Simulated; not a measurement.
System: C₃H₉InO₂.

```
atom    x (Å)    y (Å)    z (Å)
   C  -1.2119   0.7075   1.0321
   C   0.1260   0.5985   0.3130
   C   0.1855   1.4434  -0.9533
  In   0.6433  -1.4837  -0.0970
   O   2.0609  -2.1463  -1.3443
   O  -0.2228  -3.0878   0.7298
   H  -2.0473   0.3551   0.4049
   H  -1.2349   0.1293   1.9691
   H  -1.4306   1.7592   1.2928
   H   0.9293   0.9229   0.9976
   H  -0.0086   2.5069  -0.7227
   H   1.1677   1.3921  -1.4489
   H  -0.5730   1.1345  -1.6913
   H   2.5264  -1.4306  -1.7905
   H  -0.9319  -2.8518   1.3378
```

Geometry: PBE0-D4/def2-SVP; core potentials replace the inner electrons of In.

Method: isolated molecule in a Gaussian basis; Kohn-Sham density functional theory, functional PBE0.

**What can the converged electron density and electron localisation function tell about the bonding?**

In–O (2.00 Å): ρ is about 0.69 e/Å³ halfway; the ELF peaks at about 0.85 in the valence shell of O, 0.6 Å from its nucleus, and drops to about 0.10 between the two atoms.
C–In (2.18 Å): ρ at the midpoint is about 0.64 e/Å³; the ELF peaks at about 0.90 in the valence shell of C, 0.7 Å from its nucleus, and drops to about 0.20 between the two atoms.
O–H (0.96 Å): the density is about 3.7 e/Å³ at the midpoint; the ELF climbs to about 1 towards the hydrogen, as it does in any bond to H (an ordinary covalent bond to hydrogen).

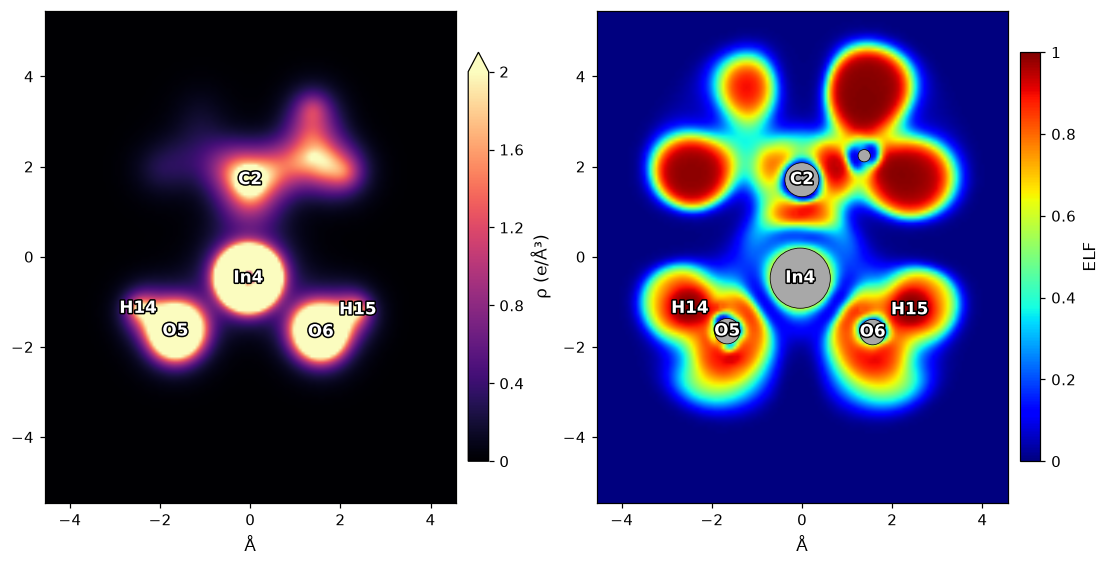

Computed electron density and electron localisation function on the plane of atoms C2, In4 and O5, in this order. Grey discs cover the atomic cores in the ELF map. 

Timing: the run behind this (15 atoms in its input) took 13 s on 2 threads of Arm Neoverse V2. Launch command: `dft run input.yaml --threads 2 --pin off --max-ram 6090MiB --events-out events.jsonl --progress --plain --runs-dir runs`. The host was shared, and the program was a development build.
